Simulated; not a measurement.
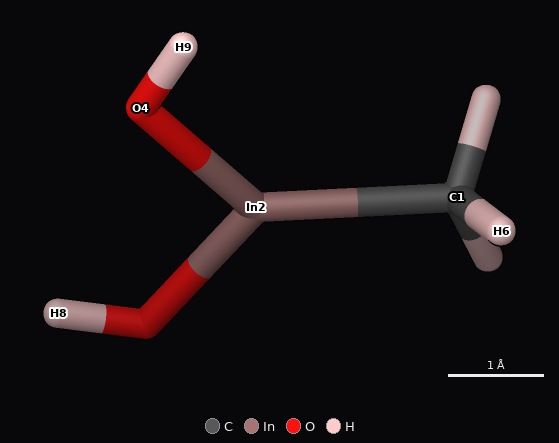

The structure as given in the input (stick view, seen at a tilt; atoms are numbered from 1 in the order of the input). Sticks mark near contacts.

**Run report: CH5InO2, geometry relaxation**

The run: geometry relaxation of CH5InO2, SMILES [CH3][In]([OH])[OH]. Method and program: B3LYP/def2-SVP, RKS, core potentials def2-SVP.

The geometry comes from this level: PBE0-D4/def2-TZVP. Figures and captions count atoms from 1; the log counts them from 0 in places.

### The input
```yaml
crystal:
  periodic: [false, false, false]
  atoms:
    - symbol: C
      position_ang: [-0.086600, 0.920200, -1.366200]
    - symbol: In
      position_ang: [0.122900, -0.336100, 0.337800]
    - symbol: O
      position_ang: [1.440800, -1.806000, 0.500900]
    - symbol: O
      position_ang: [-0.898600, -0.312900, 2.048600]
    - symbol: H
      position_ang: [-1.126400, 0.929200, -1.692800]
    - symbol: H
      position_ang: [0.212100, 1.936300, -1.107700]
    - symbol: H
      position_ang: [0.547500, 0.548900, -2.169800]
    - symbol: H
      position_ang: [1.365500, -2.243400, 1.353100]
    - symbol: H
      position_ang: [-1.577100, 0.363700, 2.096100]
basis:
  gaussian:
    orbitals: def2-SVP
relax: {}
hamiltonian:
  xc: {name: B3LYP}
```

Command:
```bash
dft run run.yaml --threads 1 --pin off --max-ram 3480MiB --events-out events.jsonl --progress --plain --runs-dir runs
```

### What the program printed
```
The last accepted step is kept in runs//last_step.txt (removed where the run ends without a failure and the disk answers)
Functional definition: B3LYP
  name "B3LYP"
  parameter a0 = 0.2
  parameter ax = 0.72
  parameter ac = 0.81
  exchange = (1 - a0 - ax)*slater_x + ax*b88_x + a0*exact_x
  correlation = (1 - ac)*vwn_rpa_c + ac*lyp_c
1084 factors; integrals over basis functions are off by at most 3.5e-4 eV
mean field evaluation 1: about -10368.6539 eV, gradient 8.9e1 eV
mean field evaluation 2: about -10320.9819 eV, gradient 1.7e2 eV
mean field evaluation 4: about -10384.3128 eV, gradient 1.1e1 eV
mean field evaluation 8: about -10384.6363 eV, gradient 3.1e-1 eV
mean field -10384.63645064 eV, -381.6283506015 hartree, gradient 3.1e-5 eV, S^2 0.000000; 0 other end points of the search recorded, 0 dependent functions left out
the calculation of the forces begins
reference -10384.63672070 eV, -381.6283605260 hartree; 24, 24 occupied and 69, 69 virtual orbitals, 1084 factors
relax step   1: F+E_penalty+E_count = -10384.63645064 eV  Δ(F+E_penalty+E_count) = +0.000e0 eV  max|allowed force component| = 4.192e-1 eV/Å  Δτ_max = 0.0000 Å  (25 SCF iters, accepted)
these checks for a lower state are left out or cut short: starts, cluster_reference, orbital_swaps, neighbouring_geometries, increment
1084 factors; integrals over basis functions are off by at most 3.7e-4 eV
mean field evaluation 16: about -10384.6321 eV, gradient 3.3e0 eV
mean field -10384.66489943 eV, -381.6293960753 hartree, gradient 2.2e-5 eV, S^2 0.000000; 0 other end points of the search recorded, 0 dependent functions left out
the calculation of the forces begins
reference -10384.66517011 eV, -381.6294060225 hartree; 24, 24 occupied and 69, 69 virtual orbitals, 1084 factors
relax step   2: F+E_penalty+E_count = -10384.66489943 eV  Δ(F+E_penalty+E_count) = -2.845e-2 eV  max|allowed force component| = 1.091e-1 eV/Å  Δτ_max = 0.0476 Å  (31 SCF iters, accepted)
these checks for a lower state are left out or cut short: starts, cluster_reference, orbital_swaps, neighbouring_geometries, increment
1084 factors; integrals over basis functions are off by at most 3.7e-4 eV
mean field -10384.66661988 eV, -381.6294593008 hartree, gradient 2.2e-5 eV, S^2 0.000000; 0 other end points of the search recorded, 0 dependent functions left out
the calculation of the forces begins
reference -10384.66689046 eV, -381.6294692445 hartree; 24, 24 occupied and 69, 69 virtual orbitals, 1084 factors
relax step   3: F+E_penalty+E_count = -10384.66661988 eV  Δ(F+E_penalty+E_count) = -1.720e-3 eV  max|allowed force component| = 1.891e-2 eV/Å  Δτ_max = 0.0180 Å  (31 SCF iters, accepted)
these checks for a lower state are left out or cut short: starts, cluster_reference, orbital_swaps, neighbouring_geometries, increment
1084 factors; integrals over basis functions are off by at most 3.7e-4 eV
mean field evaluation 32: about -10384.6669 eV, gradient 8.5e-4 eV
mean field -10384.66685906 eV, -381.6294680905 hartree, gradient 1.0e-5 eV, S^2 0.000000; 0 other end points of the search recorded, 0 dependent functions left out
the calculation of the forces begins
reference -10384.66712957 eV, -381.6294780316 hartree; 24, 24 occupied and 69, 69 virtual orbitals, 1084 factors
relax step   4: F+E_penalty+E_count = -10384.66685906 eV  Δ(F+E_penalty+E_count) = -2.392e-4 eV  max|allowed force component| = 1.160e-2 eV/Å  Δτ_max = 0.0112 Å  (24 SCF iters, accepted)
these checks for a lower state are left out or cut short: starts, cluster_reference, orbital_swaps, neighbouring_geometries, increment
1084 factors; integrals over basis functions are off by at most 3.7e-4 eV
mean field -10384.66686081 eV, -381.6294681548 hartree, gradient 2.7e-5 eV, S^2 0.000000; 0 other end points of the search recorded, 0 dependent functions left out
the calculation of the forces begins
reference -10384.66713127 eV, -381.6294780940 hartree; 24, 24 occupied and 69, 69 virtual orbitals, 1084 factors
relax step   5: F+E_penalty+E_count = -10384.66686081 eV  Δ(F+E_penalty+E_count) = -1.749e-6 eV  max|allowed force component| = 2.320e-2 eV/Å  Δτ_max = 0.0091 Å  (23 SCF iters, accepted)
these checks for a lower state are left out or cut short: starts, cluster_reference, orbital_swaps, neighbouring_geometries, increment
1084 factors; integrals over basis functions are off by at most 3.7e-4 eV
mean field -10384.66689530 eV, -381.6294694223 hartree, gradient 1.8e-5 eV, S^2 0.000000; 0 other end points of the search recorded, 0 dependent functions left out
the calculation of the forces begins
reference -10384.66716577 eV, -381.6294793617 hartree; 24, 24 occupied and 69, 69 virtual orbitals, 1084 factors
relax step   6: F+E_penalty+E_count = -10384.66689530 eV  Δ(F+E_penalty+E_count) = -3.449e-5 eV  max|allowed force component| = 3.868e-3 eV/Å  Δτ_max = 0.0035 Å  (23 SCF iters, accepted)
1084 factors; integrals over basis functions are off by at most 3.7e-4 eV
mean field evaluation 64: about -10384.6669 eV, gradient 3.8e-5 eV
```

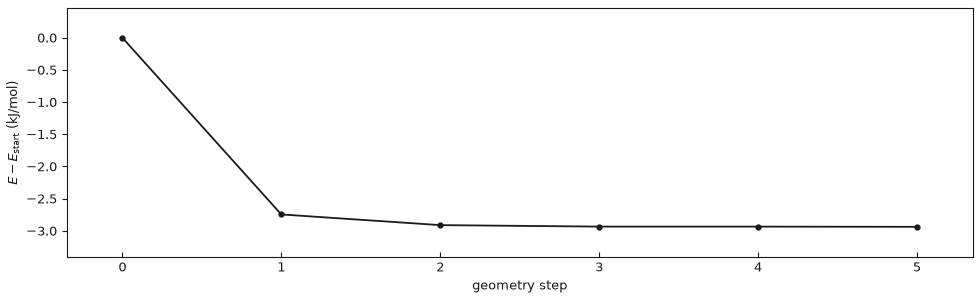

Progress of the relaxation, step by step (the first geometry is step 0 here and step 1 in the log).

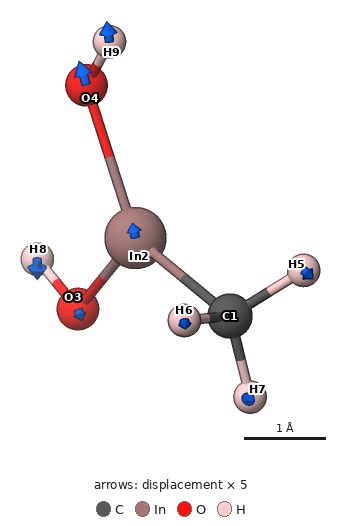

The starting structure with the displacements as blue arrows, magnified 5 times (ball-and-stick view, seen at a tilt). The two geometries are laid on each other by the best rigid fit. The energy falls by 2.94 kJ/mol in 5 geometry steps. The largest force component goes from 0.42 to 0.0039 eV/Å. The largest move after the best rigid fit is that of O4, 0.065 Å. Largest moves by element: O 0.065 Å, H 0.058 Å, In 0.040 Å, C 0.016 Å. Among the contacts that change: C1–In2 2.127 → 2.162 Å, In2–O3 1.981 → 2.009 Å, In2–O4 1.993 → 2.018 Å, C1–H5 1.090 → 1.099 Å. Among the angles that change: C1–In2–O3 124.7° → 121.7°. (Atoms are counted from 1 in the order of the input.)

```
mean field -10384.66689530 eV, -381.6294694223 hartree, gradient 1.8e-5 eV, S^2 0.000000; 1 other end points of the search recorded, 0 dependent functions left out
the calculation of the forces begins
reference -10384.66716577 eV, -381.6294793617 hartree; 24, 24 occupied and 69, 69 virtual orbitals, 1084 factors
Total energy: -10384.66716577 eV, -381.6294793617 hartree
Atom 0 at    -0.084472     0.926068    -1.380526 Å, force     0.002933    -0.000027    -0.001823 eV/Å
Atom 1 at     0.098478    -0.330127     0.369197 Å, force    -0.002736    -0.002723    -0.003868 eV/Å
Atom 2 at     1.456430    -1.806880     0.471802 Å, force     0.000346     0.000710     0.001084 eV/Å
Atom 3 at    -0.933276    -0.308624     2.103705 Å, force     0.000748    -0.000017     0.001380 eV/Å
Atom 4 at    -1.127094     0.935360    -1.727173 Å, force    -0.000003    -0.001409     0.001847 eV/Å
Atom 5 at     0.226108     1.949263    -1.126328 Å, force     0.000523     0.001547    -0.001259 eV/Å
Atom 6 at     0.568860     0.523844    -2.166296 Å, force    -0.001628     0.001597     0.002388 eV/Å
Atom 7 at     1.408315    -2.267345     1.321778 Å, force    -0.000040    -0.000049     0.000202 eV/Å
Atom 8 at    -1.613249     0.378341     2.133840 Å, force    -0.000144     0.000371     0.000049 eV/Å
Dipole moment:    -0.302378     0.460666    -0.233747 e Å
```

### Trajectory as extended XYZ (Å, eV, eV/Å), 6 frames, from step=1 to step=6
```
9
Properties=species:S:1:pos:R:3:forces:R:3 step=1 energy=-10384.63645
C    -0.0866    0.9202   -1.3662   -0.0098   0.0632  -0.0914
In    0.1229   -0.3361    0.3378   -0.0765   0.1562  -0.1280
O     1.4408   -1.8060    0.5009    0.3966  -0.2379  -0.2888
O    -0.8986   -0.3129    2.0486   -0.0216  -0.2306   0.4192
H    -1.1264    0.9292   -1.6928   -0.3041  -0.0078  -0.1004
H     0.2121    1.9363   -1.1077    0.0991   0.2959   0.0820
H     0.5475    0.5489   -2.1698    0.1905  -0.1161  -0.2369
H     1.3655   -2.2434    1.3531   -0.0061  -0.1792   0.3080
H    -1.5771    0.3637    2.0961   -0.2681   0.2563   0.0363
9
Properties=species:S:1:pos:R:3:forces:R:3 step=2 energy=-10384.66490
C    -0.0861    0.9301   -1.3846    0.0059  -0.0116   0.0152
In    0.1142   -0.3385    0.3539   -0.0459   0.0266   0.0265
O     1.4577   -1.8222    0.4960    0.0406   0.0246  -0.1091
O    -0.9232   -0.3091    2.0845    0.0722  -0.0920   0.0308
H    -1.1302    0.9408   -1.7204   -0.0776  -0.0194  -0.0057
H     0.2188    1.9517   -1.1261    0.0301   0.0640   0.0405
H     0.5564    0.5480   -2.1859    0.0560  -0.0509  -0.0403
H     1.3980   -2.2718    1.3492   -0.0216  -0.0234   0.0757
H    -1.6057    0.3710    2.1335   -0.0597   0.0820  -0.0336
9
Properties=species:S:1:pos:R:3:forces:R:3 step=3 energy=-10384.66662
C    -0.0850    0.9282   -1.3820   -0.0014  -0.0002  -0.0033
In    0.1070   -0.3356    0.3612   -0.0149   0.0102   0.0156
O     1.4602   -1.8151    0.4815    0.0008   0.0028  -0.0076
O    -0.9292   -0.3066    2.0932    0.0093  -0.0186   0.0138
H    -1.1312    0.9351   -1.7186    0.0118   0.0040  -0.0038
H     0.2234    1.9511   -1.1223   -0.0026  -0.0093  -0.0057
H     0.5632    0.5343   -2.1764   -0.0058   0.0026   0.0090
H     1.4028   -2.2693    1.3342   -0.0002   0.0000   0.0009
H    -1.6111    0.3779    2.1292    0.0029   0.0085  -0.0189
9
Properties=species:S:1:pos:R:3:forces:R:3 step=4 energy=-10384.66686
C    -0.0857    0.9271   -1.3809    0.0045   0.0003  -0.0039
In    0.1014   -0.3328    0.3663   -0.0058   0.0017  -0.0057
O     1.4581   -1.8105    0.4752   -0.0049   0.0003   0.0104
O    -0.9312   -0.3091    2.1003   -0.0055   0.0040   0.0054
H    -1.1292    0.9369   -1.7260    0.0116  -0.0029   0.0071
H     0.2251    1.9500   -1.1242   -0.0022  -0.0088  -0.0052
H     0.5668    0.5269   -2.1688   -0.0066   0.0069   0.0055
H     1.4058   -2.2669    1.3274    0.0031   0.0035  -0.0116
H    -1.6110    0.3783    2.1306    0.0058  -0.0050  -0.0020
9
Properties=species:S:1:pos:R:3:forces:R:3 step=5 energy=-10384.66686
C    -0.0842    0.9257   -1.3804   -0.0033   0.0055   0.0028
In    0.0961   -0.3305    0.3680    0.0038  -0.0130   0.0232
O     1.4559   -1.8057    0.4712    0.0013  -0.0012  -0.0019
O    -0.9341   -0.3075    2.1038   -0.0001   0.0011  -0.0034
H    -1.1267    0.9352   -1.7269   -0.0044   0.0027  -0.0043
H     0.2271    1.9485   -1.1256   -0.0008   0.0029  -0.0016
H     0.5691    0.5230   -2.1652    0.0059  -0.0024  -0.0105
H     1.4114   -2.2682    1.3204   -0.0063   0.0073  -0.0019
H    -1.6144    0.3793    2.1348    0.0039  -0.0028  -0.0024
9
Properties=species:S:1:pos:R:3:forces:R:3 step=6 energy=-10384.66690
C    -0.0845    0.9261   -1.3805    0.0029   0.0000  -0.0018
In    0.0985   -0.3301    0.3692   -0.0027  -0.0027  -0.0039
O     1.4564   -1.8069    0.4718    0.0003   0.0007   0.0011
O    -0.9333   -0.3086    2.1037    0.0007   0.0000   0.0014
H    -1.1271    0.9354   -1.7272    0.0000  -0.0014   0.0018
H     0.2261    1.9493   -1.1263    0.0005   0.0015  -0.0013
H     0.5689    0.5238   -2.1663   -0.0016   0.0016   0.0024
H     1.4083   -2.2673    1.3218    0.0000   0.0000   0.0002
H    -1.6132    0.3783    2.1338   -0.0001   0.0004   0.0000
```

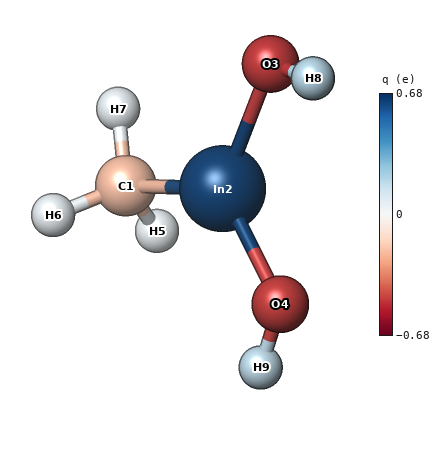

Mulliken charges, as the colour of each atom (ball-and-stick view, seen at a tilt; atoms are numbered from 1 in the order of the input). By element: C −0.23, In +0.65, O −0.48 to −0.47 and H +0.06 to +0.18 e.

### Key numbers

| quantity | value |
| --- | --- |
| outcome | converged |
| total energy | −381.629479 hartree |
| basis functions | 93 |
| largest force | 0.005 eV/Å |
| SCF solution under orbital rotations | stable |
| dipole moment | 2.88 D |
| hardware | 1 thread of Arm Neoverse V2, 112 GiB of memory available, shared host |
| wall time | 30 s |
| peak memory | 0.2 GiB |
